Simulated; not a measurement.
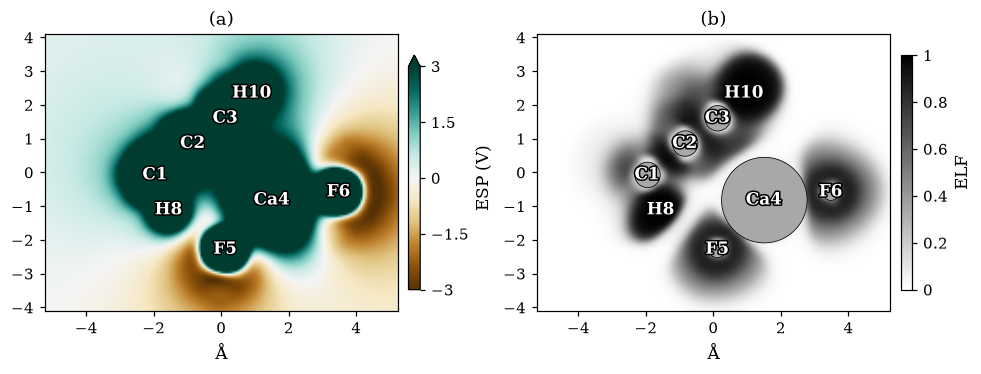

C₃H₄CaF₂. (a) electrostatic potential; (b) electron localisation function on the plane of atoms C1, C2 and Ca4. Grey discs cover the atomic cores in the ELF map.

Geometry: r2SCAN-D4/def2-SVP.

Theory: isolated molecule in a Gaussian basis; Kohn-Sham density functional theory, functional PBE0.

```xyz
10

C    -1.0678    1.3297    0.2100
C    -0.0659    0.4093   -0.2973
C     0.7467   -0.3872   -0.7430
Ca   -1.5635   -1.5491   -1.7906
F    -3.1105   -0.4042   -1.1917
F    -1.1849   -3.1884   -2.8406
H    -0.8771    2.3474   -0.1649
H    -2.0693    0.9965   -0.1286
H    -1.0449    1.3512    1.3108
H     1.5393   -1.0320   -1.0875
```

Q: Describe what can be read from this map.

A:
- Atoms in the plane: C, Ca, F and H.
- C–C (1.22 Å): the ELF peaks at about 0.80 between the atoms: a short, multiple covalent bond.
- Ca–F (1.98 Å): the ELF peaks at about 0.85 in the valence shell of F, 0.5 Å from its nucleus, and drops to about 0.15 between the two atoms (an ionic contact with no shared pair).
- C–Ca (2.79 Å): the ELF peaks at about 0.75 in the valence shell of C, 0.9 Å from its nucleus, and is about 0.10 at the midpoint.
- C–H (1.08 Å): the ELF climbs to about 1 towards the hydrogen, as it does in any bond to H (an ordinary covalent bond to hydrogen).
- C–Ca (2.88 Å): the ELF peaks at about 0.75 in the valence shell of C, 0.8 Å from its nucleus, and is about 0.10 at the midpoint.
- Outside the dense part of the molecule the potential is most negative (−3.0 V) near F6.

Cost: the run behind this (10 atoms in its input) took 6.9 s (wall time) on 2 threads of Arm Neoverse V1. Command: `dft run input.yaml --threads 2 --pin off --max-ram 4350MiB --events-out events.jsonl --progress --plain --runs-dir runs`. The host was shared with other jobs. The program was a development build.
